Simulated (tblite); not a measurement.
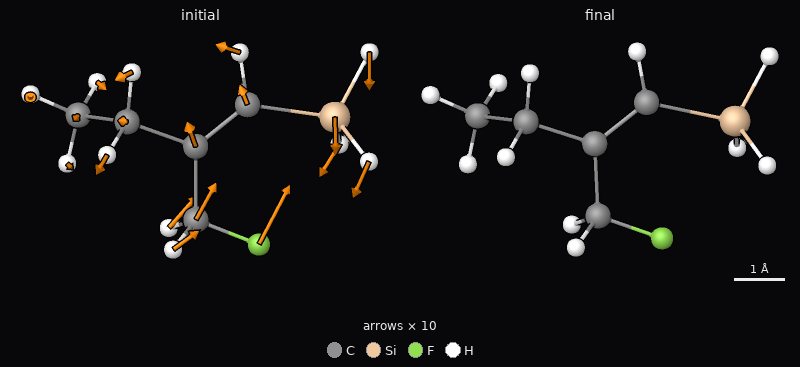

The structure of C$_{5}$H$_{11}$FSi before (left) and after (right) a relaxation, at one scale. The orange arrows give the displacements, magnified 10 times.

Style: ball-and-stick. Shown from a free direction.

These are results of GFN2-xTB geometry optimisation, gas phase (tblite 0.8.0), not measurements. 

Question: Summarise the run.

Answer: After 36 geometry steps the energy has fallen by 12.3 kJ/mol. The atom that moves furthest after the best rigid fit is the F atom (0.14 Å). By element the largest moves are F 0.14 Å, C 0.09 Å, H 0.09 Å, Si 0.08 Å. Some distances before and after: C–Si 1.836 → 1.886 Å, C–C 1.528 → 1.508 Å, H–Si 1.479 → 1.462 Å, C–H 1.107 → 1.091 Å. Bond angles that change, for instance: Si–C–H 109.5° → 115.5°, C–Si–H 109.0° → 105.3°, C–C–C 127.1° → 123.8°.

The GFN2-xTB geometry optimisation behind this (18 atoms in its input) took 0.42 s on one thread of Arm Neoverse N1, with a peak memory of 0.18 GiB. The host was shared with other jobs.
